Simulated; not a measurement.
# Single-point calculation of YbSb

The run: single-point calculation of YbSb (Fm-3m, 2 atoms in the cell). Method and program: DFT PBEsol + D3(BJ)+U, scalar-relativistic, plane waves, PAW, Ueff = 6 eV on Yb f, spin-polarised.

It belongs to a series of runs on one base structure; here: volume 26.753 Å³/atom. Figures and captions count atoms from 1; the log counts them from 0 in places.

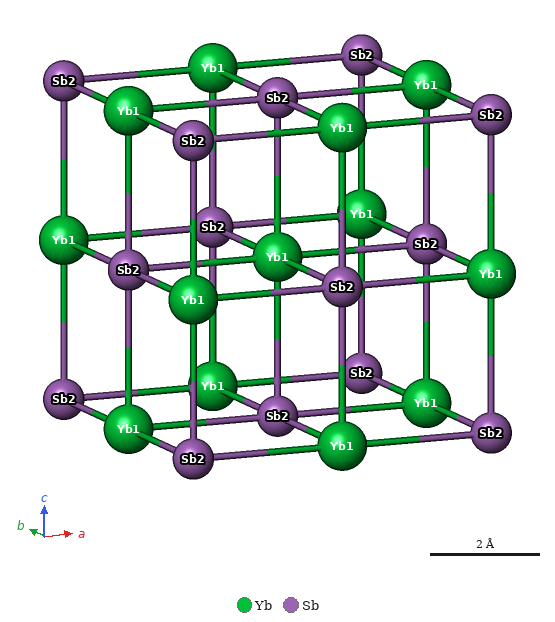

The structure as given in the input (ball-and-stick view of the cell 4 times as large as that of the calculation, set on its symmetry axes, seen slightly off an axis; atoms are numbered from 1 in the order of the input). An atom can appear more than once, as a periodic image.

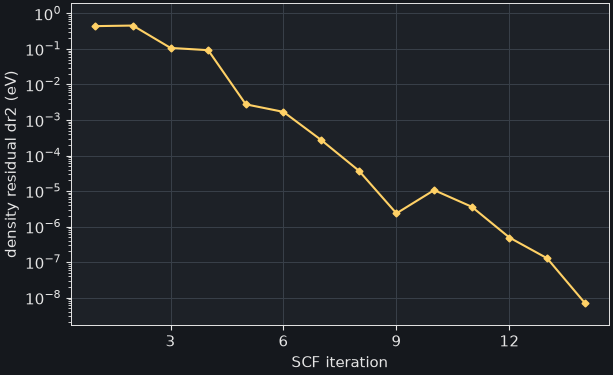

Convergence of the self-consistent field: density residual dr2 against the SCF iteration. The residual comes down, with one marked jump up, by a factor of about 5, at step 10.

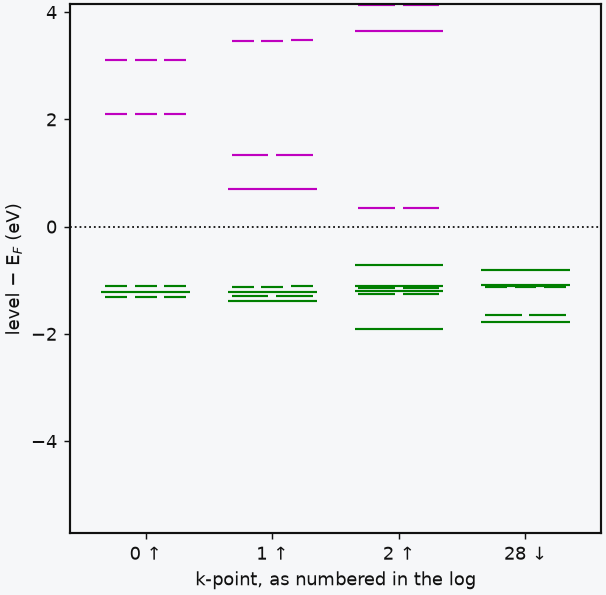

Kohn–Sham levels near the Fermi level (dotted) at the few k-points that the log prints; levels within 0.02 eV of each other stand side by side. The system is metallic on the full mesh.

These pictures come from the run below.

### Input file
```yaml
crystal:
  lattice:
    - [0.0, 2.9908104631, 2.9908104631]
    - [2.9908104631, 0.0, 2.9908104631]
    - [2.9908104631, 2.9908104631, 0.0]
  atoms:
    - { symbol: Yb, position: [0.5, 0.5, 0.5], spin: 0.05 }
    - { symbol: Sb, position: [0.0, 0.0, 0.0] }
basis:
  ecutwfc: 420
  ecutrho_ratio: 4
kpoints:
  mp_grid: { grid: [8, 8, 8] }
hamiltonian:
  xc: pbesol
  dispersion: d3bj
  hubbard:
    sites:
      - { species: Yb, l: f, u_eff: 6.0, starting_ns: start.occupation_matrices }
    ns_hold: { iters: 6 }
scf:
  occupations: { method: gaussian, width: 0.05 }
  lower_state_search: "off"
output:
  forces: true
  stress: true
  eigenvalues: true
  populations: true
  hubbard: { sites: [{ species: Yb, l: f }] }
magnetization:
  spin_polarized: true
```

Launched with:
```bash
dft run input.yaml --threads 4 --pin off --max-ram 6144MiB --backend cpu --events-out ev --progress --plain --runs-dir out
```

### Output
```
Yb: projections on atomic orbitals take those of the free atom [Kr 4d10] 4f14 5s2 5p6 5d0 6s2, of charge +0.00 (hamiltonian.pseudopotentials.projection_atoms); the dataset's partial waves leave at most 1.5e-4 of an orbital's norm unspanned inside its sphere
Sb: projections on atomic orbitals take those of the free atom [Kr] 4d10 5s2 5p3, of charge +0.00 (hamiltonian.pseudopotentials.projection_atoms); the dataset's partial waves leave at most 3.6e-6 of an orbital's norm unspanned inside its sphere
hamiltonian.hubbard.sites[].starting_ns: atoms 0 take their starting occupation matrices from start.occupation_matrices, whose run converged (SHA-256 )
Engine: dft, aarch64-unknown-linux-gnu
Pseudopotentials: kind: paw
Pseudopotential: Yb, paw, valence charge 24, recommended cutoff 420 eV (normal), Yb.paw
Pseudopotential: Sb, paw, valence charge 15, recommended cutoff 420 eV (normal), Sb.paw
Functional definition: PBEsol
  exchange = pbesol_x
  correlation = pbesol_c
Crystal: 2 atoms, lattice volume = 53.505 Å³
Basis set: ecut = 420 eV, 1037 PW (Γ), exchange–correlation on 60×60×60 points (8 copies of the dense FFT grid, shifted against one another)
Bands: 24, of which v1, the nominal top of the filled ones, is band 20 counted from 1 (19 counted from 0)
Symmetry: 48 space group operations
Space group: Fm-3m (ITA 225), of the structure as read, at distance tolerance 3.8e-5 Å
Magnetic group: BNS 225.116 (UNI 1618), of the structure as read, at distance tolerance 3.8e-5 Å
k-points: 29 of 512
Non-local potential: Yb, projectors of the file, l = 0: 3, l = 1: 2, l = 2: 2, l = 3: 3
Non-local potential: Sb, projectors of the file, l = 0: 2, l = 1: 2, l = 2: 2, l = 3: 2
PAW form: soft (Blöchl's): semilocal exchange-correlation on the pseudo side does not see the compensation charge
PAW frozen core: Yb, regenerated for the run's functional, and the local potential with it (the file was generated under x = pbe(κ = 0.804, μ = 0.2195149727645171), c = pbe(β = 0.06672455060314922))
PAW frozen core: Sb, regenerated for the run's functional, and the local potential with it (the file was generated under x = pbe(κ = 0.804, μ = 0.2195149727645171), c = pbe(β = 0.06672455060314922))
PAW one-centre angular grid: Yb, 590 points (default); XC on 64 Gauss nodes
PAW one-centre angular grid: Sb, 590 points (default); XC on 64 Gauss nodes
Initial density: superposition of atomic densities (chi_scale 0.1, normalization cell)
Starting moments: Σ|m| = 0.05 μB on 1 of 2 sites
Initial wavefunctions: pseudopotential atomic-orbital guess
Functional: x = pbesol(κ = 0.804, μ = 0.12345679012345678), c = pbesol(β = 0.046)
iter 1 solved again at ethr=1.14e-3 eV; its pass at ethr=3.10e-3 eV (dr2=4.44e-1 eV) is discarded
SCF iter   1: F=—  HF=-20086.605361 eV  |F-HF|=—  |Δ(HF+E_count)|=         —  Δρ=1.69e-2 (↑1.30e-2 ↓1.69e-2)  dr2=4.39e-1  dr2_m=2.51e-3  M=0.004 μB ∫|m|=0.004 μB  β_m=0.30  ethr=1.14e-3  ⟨swp⟩=1.1  Hψ=8001  notcnv=0
preconditioner: auto → none  [insulator: Δε(μ)=0.074 eV  Ē_g=16.761 eV  σ=0.050 eV  W_gap=0.67  n_scr=14 (ndim 8)  ℏωp=30.9 eV  f_vac=0.000  D(μ)=1.46/eV (n_scr^D=14)  ε∞_Penn≈4.4]
SCF iter   2: F=—  HF=-20086.610817 eV  |F-HF|=—  |Δ(HF+E_count)|=   5.46e-3  Δρ=1.66e-2 (↑1.66e-2 ↓1.45e-2)  dr2=4.56e-1  dr2_m=6.95e-4  M=0.012 μB ∫|m|=0.012 μB  β_m=0.30  ethr=1.13e-3  ⟨swp⟩=3.2  Hψ=3116  notcnv=0
preconditioner: auto → Kerker (q_TF=auto, 2.588 Å⁻¹)  [metal: Δε(μ)=0.008 eV  Ē_g=16.413 eV  σ=0.050 eV  W_gap=0.09  n_scr=14 (ndim 8)  ℏωp=30.9 eV  f_vac=0.000  D(μ)=2.56/eV (n_scr^D=14)]
spin=Collinear: Kerker preconditioning applied to the charge; magnetization (m = ρ↑ − ρ↓) channel mixes plain (no charge-response kernel on spin).
SCF iter   3: F=—  HF=-20086.548431 eV  |F-HF|=—  |Δ(HF+E_count)|=   6.24e-2  Δρ=8.47e-3 (↑6.58e-3 ↓8.47e-3)  dr2=1.07e-1  dr2_m=7.66e-4  M=0.003 μB ∫|m|=0.003 μB  β_m=0.30  ethr=1.13e-3  ⟨swp⟩=3.0  Hψ=2808  notcnv=0  defer=28
SCF iter   4: F=—  HF=-20086.563550 eV  |F-HF|=—  |Δ(HF+E_count)|=   1.51e-2  Δρ=6.93e-3 (↑6.93e-3 ↓5.38e-3)  dr2=9.24e-2  dr2_m=3.35e-4  M=0.004 μB ∫|m|=0.004 μB  β_m=0.30  ethr=2.75e-4  ⟨swp⟩=3.9  Hψ=3409  notcnv=0  defer=28
SCF iter   5: F=—  HF=-20086.547435 eV  |F-HF|=—  |Δ(HF+E_count)|=   1.61e-2  Δρ=1.31e-3 (↑1.05e-3 ↓1.31e-3)  dr2=2.76e-3  dr2_m=2.15e-4  M=0.002 μB ∫|m|=0.002 μB  β_m=0.30  ethr=2.37e-4  ⟨swp⟩=2.9  Hψ=2254  notcnv=0  defer=28
SCF iter   6: F=—  HF=-20086.547205 eV  |F-HF|=—  |Δ(HF+E_count)|=   2.30e-4  Δρ=1.44e-3 (↑6.06e-4 ↓1.44e-3)  dr2=1.69e-3  dr2_m=1.15e-4  M=0.002 μB ∫|m|=0.002 μB  β_m=0.30  ethr=7.07e-6  ⟨swp⟩=2.1  Hψ=3069  notcnv=0  defer=28
SCF iter   7: F=—  HF=-20086.546912 eV  |F-HF|=—  |Δ(HF+E_count)|=   2.93e-4  Δρ=7.54e-4 (↑2.41e-4 ↓7.54e-4)  dr2=2.74e-4  dr2_m=6.22e-5  M=0.001 μB ∫|m|=0.001 μB  β_m=0.30  ethr=4.32e-6  ⟨swp⟩=1.5  Hψ=1806  notcnv=0  defer=28
Mixer restart at iter 7: flushing history
SCF iter   8: F=—  HF=-20086.546884 eV  |F-HF|=—  |Δ(HF+E_count)|=         —  Δρ=3.98e-4 (↑3.98e-4 ↓1.29e-4)  dr2=3.75e-5  dr2_m=3.16e-5  M=0.001 μB ∫|m|=0.001 μB  β_m=0.30  ethr=7.03e-7  ⟨swp⟩=2.1  Hψ=2463  notcnv=0  defer=28
SCF iter   9: F=—  HF=-20086.546885 eV  |F-HF|=—  |Δ(HF+E_count)|=   9.41e-7  Δρ=1.96e-4 (↑1.81e-4 ↓1.96e-4)  dr2=2.35e-6  dr2_m=1.70e-5  M=0.001 μB ∫|m|=0.001 μB  β_m=0.30  ethr=9.62e-8  ⟨swp⟩=2.1  Hψ=2275  notcnv=0  defer=28
Mixer restart at iter 9: flushing history
spin-set hold released at iteration 9 (site moments contracting): the magnetisation degrees of freedom join the quasi-Newton model from the next iteration; the mixer history was flushed
SCF iter  10: F=—  HF=-20086.546886 eV  |F-HF|=—  |Δ(HF+E_count)|=   1.28e-6  Δρ=2.11e-4 (↑2.11e-4 ↓7.26e-5)  dr2=1.06e-5  dr2_m=9.09e-6  M=0.001 μB ∫|m|=0.001 μB  β_m=0.44  ethr=6.03e-9  ⟨swp⟩=3.0  Hψ=2831  notcnv=0  defer=28
SCF iter  11: F=—  HF=-20086.546888 eV  |F-HF|=—  |Δ(HF+E_count)|=   2.16e-6  Δρ=1.23e-4 (↑5.13e-5 ↓1.23e-4)  dr2=3.60e-6  dr2_m=3.51e-6  M=0.000 μB ∫|m|=0.000 μB  β_m=0.55  ethr=6.03e-9  ⟨swp⟩=3.0  Hψ=2806  notcnv=0  defer=28
SCF iter  12: F=—  HF=-20086.546888 eV  |F-HF|=—  |Δ(HF+E_count)|=   4.26e-7  Δρ=1.84e-5 (↑1.22e-5 ↓1.84e-5)  dr2=4.89e-7  dr2_m=8.12e-9  M=0.000 μB ∫|m|=0.000 μB  β_m=0.77  ethr=6.03e-9  ⟨swp⟩=2.6  Hψ=2246  notcnv=0  defer=28
SCF iter  13: F=—  HF=-20086.546888 eV  |F-HF|=—  |Δ(HF+E_count)|=   5.70e-8  Δρ=6.88e-6 (↑6.88e-6 ↓6.68e-6)  dr2=1.28e-7  dr2_m=1.03e-10  M=0.000 μB ∫|m|=0.000 μB  β_m=0.75  ethr=1.25e-9  ⟨swp⟩=2.3  Hψ=2276  notcnv=0  defer=28
SCF iter  14: F=-20086.546888 eV  HF=-20086.546888 eV  |F-HF|=2.51e-9  |Δ(HF+E_count)|=   1.63e-8  Δρ=1.94e-6 (↑1.72e-6 ↓1.94e-6)  dr2=7.12e-9  dr2_m=1.82e-11  M=0.000 μB ∫|m|=0.000 μB  ethr=2.56e-10  ⟨swp⟩=7.6  Hψ=6516  notcnv=0
WARN: the starting moments were not kept: the SCF closed with an absolute magnetisation of 7.6e-6 μB, where they sum to 0.05 μB in size (1 site). That is at most 0.1 of that sum. Measured as dr2_m measures the in/out step, that magnetisation stands 4.7e-12 eV from none, at or under the dr2_threshold of 1.0e-7 eV: it is no larger than a step whose dr2_m would equal this threshold. The system may hold no moment; this SCF shows only that its start led to no more than that. To try another start: raise the starting moments (crystal.atoms[].spin, magnetization.per_species, magnetization.initial_magnetization, or on a non-collinear deck that types none of these the spinor_matrix: blocks that start its atoms; where the total moment is fixed, keep their sum and leave initial_magnetization as it is; typed ones take the place of any that the run laid by itself, positive ones on a crystal's lanthanoids without a Hubbard term where scf.initial_density.shell_occupations: [] is typed) or, if the notice of its spin-set hold's release reads "site moments contracting" or "site moments show no strong build", lengthen the hold (scf.mixing.spin_hold: { on: { confirm: 4 } }). Each may lead to a state that holds a moment. A second SCF, from the converged charge density, with the starting moments and any scf.initial_density.shell_occupations laid on it anew, would have followed, and was not run: the deck does not ask for one (magnetization.retry_lost_moments is false, the default). To let it run, set magnetization.retry_lost_moments: true and run the deck again, where that key's refused combinations let it; where memory then withholds it, that run's warning says so.
SCF 1 converged in 14 iterations: F = -20086.546888 eV  dr2 = 7.12e-9
  greatest PAW one-centre occupation: 0.996 electrons in one spin orbital (limit 2), on the Yb atom at site 0 (counted from 0), in its partial waves of l = 0
SCF converged after 14 iterations
Magnetization: 0.0000 μB (19.5000 up, 19.5000 down)
Absolute magnetization: 0.0000 μB (∫|ρ↑−ρ↓|, with the PAW one-centre terms)
Spin contamination: 0.0000 ħ² per cell (⟨S²⟩ above its minimum at these occupations)
Per-site moments (μB) at R_I (Å): [(4.808715414077702e-7, 1.23370931602875), (3.4272106385743796e-6, 1.23370931602875)]
Free energy (F): -20086.546888 eV
Harris-Foulkes:  -20086.546888 eV  (|F-HF|=2.51e-9)
Internal energy: -20086.544794 eV  (E = F + TS)
E sigma→0 (E₀):  -20086.545841 eV
Entropy (-TS):   -0.002094 eV (-1.047 meV/atom)
Fermi energy:    11.640998 eV
--- Per-component energies (eV) ---
  E_band       = -91.516249
  E_kinetic    = 569.350285
  E_local      = -7491.626704  (includes V_loc(G=0)·N_el)
  E_nonlocal   = 923.229285
  E_hartree    = 3318.858602
  E_xc         = -302.021552
  E_vxc        = -302.751018  (∫ρ·V_xc dr)
  E_hubbard    = 0.405833  (on-site DFT+U / exact-exchange correction)
  E_vhub       = -40.777150  (the Hubbard potential's part of the band-sum identity)
  E_paw        = -11740.402990  (= ΣΔE_a)
  E_vpaw       = -386.657345  (= ΣTr[D̂ρ^β])
  E_aug_tail   = 0.000001  (compensation charges beyond the density's cutoff)
  E_ewald      = -5364.800304
  E_disp       = -0.998301  (pairwise vdW)
  E_core_change = 1.461051  (= ΣΔE_core)
  E_smearing   = -0.002094  (= −TS)
  E_closure    = -0.000000  (closes the sum)
  Σ components = -20086.546888   (vs F -20086.546888, Δ=0.00e0)
--- Specified on-site occupations, and those of the state reported ---
  electrons in the specified blocks: 13.8561 specified, 13.8629 found
  site 0 (l=f) ↓: largest change of an orbital's occupation 0.0006; electrons 6.9280 specified, 6.9314 found; spectral distance 0.0013
  site 0 (l=f) ↑: largest change of an orbital's occupation 0.0006; electrons 6.9280 specified, 6.9314 found; spectral distance 0.0013
--- Forces (eV/Å), atoms counted from 1 ---
  atom   1  Yb     0.00000000    -0.00000000    -0.00000000
  atom   2  Sb    -0.00000000     0.00000000    -0.00000000
  max |Σ_I F_I| component: 7.18e-29 eV/Å
--- Stress (GPa, compression-positive) ---
        2.694940       0.000000       0.000000
       -0.000000       2.694940      -0.000000
        0.000000       0.000000       2.694940
  P = ⅓ Tr σ = 2.6949 GPa (26.949 kbar)
--- Band table (eV; the first three rows and the last of 58) ---
  k-point 0 ↑: bands = ["-37.8407", "-15.8885", "-15.8885", "-15.8515", "-15.8515", "-15.8515", "-10.3203", "-10.3203", "-10.3203", "2.0057", "10.3264", "10.3264", "10.3264", "10.4139", "10.5304", "10.5304", "10.5304", "13.7397", "13.7397", "13.7397", "14.7479", "14.7479", "14.7479", "15.8339"]
  k-point 1 ↑: bands = ["-37.8402", "-15.8901", "-15.8901", "-15.8514", "-15.8509", "-15.8509", "-10.3417", "-10.3181", "-10.3181", "2.2026", "10.2548", "10.3384", "10.3384", "10.4223", "10.5189", "10.5189", "10.5309", "12.3348", "12.9707", "12.9707", "15.0972", "15.0972", "15.1163", "16.7668"]
  k-point 2 ↑: bands = ["-37.8392", "-15.8941", "-15.8941", "-15.8513", "-15.8494", "-15.8494", "-10.3927", "-10.3127", "-10.3127", "2.7433", "9.7351", "10.3793", "10.3793", "10.4393", "10.4927", "10.4927", "10.5322", "10.9217", "11.9967", "11.9967", "15.2971", "15.7801", "15.7801", "18.4886"]
  k-point 28 ↓: bands = ["-37.8370", "-15.8939", "-15.8865", "-15.8491", "-15.8491", "-15.8431", "-10.3995", "-10.3995", "-10.3544", "3.7440", "9.8596", "10.0002", "10.0002", "10.5064", "10.5064", "10.5113", "10.5392", "10.5392", "10.5617", "10.8350", "16.1575", "16.1575", "16.3097", "18.5835"]
Occupation matrices written to [file]
--- Löwdin populations: 2 sites ---
  site symbol       q [e]    m [muB]
     0     Yb     24.3085     0.0000
     1     Sb     14.6569     0.0000
  spilling = 0.000886 (of n_electrons = 39.000000)
--- Occupation matrices: 1 shell (run DFT+U table (all-electron-ortho-atomic); ε = 9.84e-3) ---
  Yb0 f_4F: site group Oh (m-3m)
  Yb0 f_4F up     Tr n = 6.9314  λ = 0.984 0.984 0.984 0.994 0.994 0.994 0.998  [3× z3 0.33 (T1u 1.00) T1u(1.00) | 4× z(x2-y2) 0.25 (T2u 0.75) T2u(0.75)]
  Yb0 f_4F dn     Tr n = 6.9314  λ = 0.984 0.984 0.984 0.994 0.994 0.994 0.998  [3× z3 0.33 (T1u 1.00) T1u(1.00) | 4× z(x2-y2) 0.25 (T2u 0.75) T2u(0.75)]
  specified occupation → Yb0 f_4F up: matrix, ‖Δ‖_F = 0.0013, Tr Δ = -0.0034, displaced = 0.0017, d_λ = 0.0013; orbital distance = 0.0000
  specified occupation → Yb0 f_4F dn: matrix, ‖Δ‖_F = 0.0013, Tr Δ = -0.0034, displaced = 0.0017, d_λ = 0.0013; orbital distance = 0.0000
  Tr n, λ and their labels are of the run-group-symmetrised matrices; stabiliser: 96 of 96 elements of G0×{1,Θ} (closed), max defect 2.7e-7 at τ = 2.1e-3
```

### File populations.tsv
```
# site	symbol	l	j	q_up	q_dn
# orbitals = lowdin
# n_electrons = 39.000000
# spilling = 0.000886
# projection_atom_Yb: [Kr 4d10] 4f14 5s2 5p6 5d0 6s2
# projection_atom_Sb: [Kr] 4d10 5s2 5p3
0	Yb	0_5S	-	0.983366	0.983366
0	Yb	0_6S	-	0.205778	0.205778
0	Yb	1_5P	-	2.989564	2.989564
0	Yb	2_5D	-	1.033694	1.033693
0	Yb	3_4F	-	6.941870	6.941871
1	Sb	0_5S	-	0.671598	0.671598
1	Sb	1_5P	-	1.662914	1.662909
1	Sb	2_4D	-	4.993950	4.993950
```

### Results in brief

```csv
quantity,value
outcome,converged
space group (tolerance 0.01 Å),Fm-3m (225)
electrons treated,39
free energy,−20086.5469 eV
dispersion energy,−0.9983 eV
Fermi energy,11.641 eV
gap on the k-point mesh,none (metallic)
net moment of the cell,0.00 μB
integrated absolute moment,0.00 μB
pressure,2.69 GPa
largest force (length of the vector),under 0.001 eV/Å
hardware,"4 threads of Arm Neoverse N1, 24 GiB of memory available, shared host"
wall time,4.7 s (CPU time 16 s)
peak memory,0.43 GiB
```

### Remarks

Warnings of the run: some starting moments were not kept. DFT+U on an f shell has many self-consistent states, and spin–orbit coupling is left out here.
